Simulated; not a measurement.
# Emission and its phonon sideband

A model of a colour centre with displaced harmonic modes; the modes are chosen for illustration and stand for no material. The left panel shows three vibrations and how strongly an electronic transition excites each, the right one the spectrum that follows at 0 K. The transition without any vibration lies at 4.057 eV (dashed).

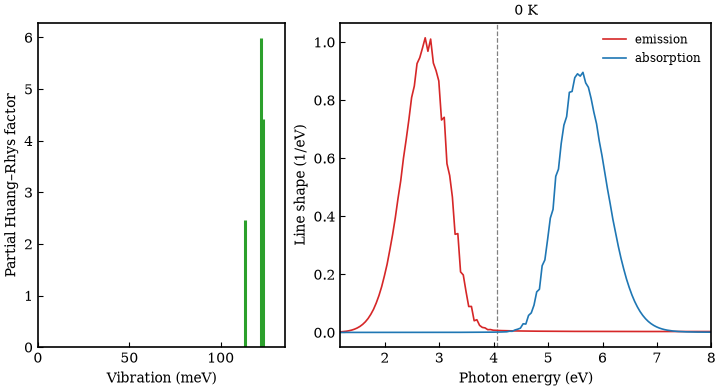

The Huang–Rhys factors add up to 12.87, the mean number of quanta that the transition leaves behind at low temperature. The mode at 122.2 meV carries the largest part of the relaxation energy, which is 1.55 eV in all. At absolute zero the zero-phonon line has a share exp(−12.87) = 2.6 × 10⁻⁶ of the line shape, before the factor of the photon energy that emission and absorption add, so the spectrum is all sideband. Emission peaks at 2.740 eV and absorption at 5.640 eV, on either side of the zero-phonon line.

Values given without a source come from calculations.

Run time: 0.37 s on 1 thread of Arm Neoverse N1, shared host (sum-sidebands (post-processing)).
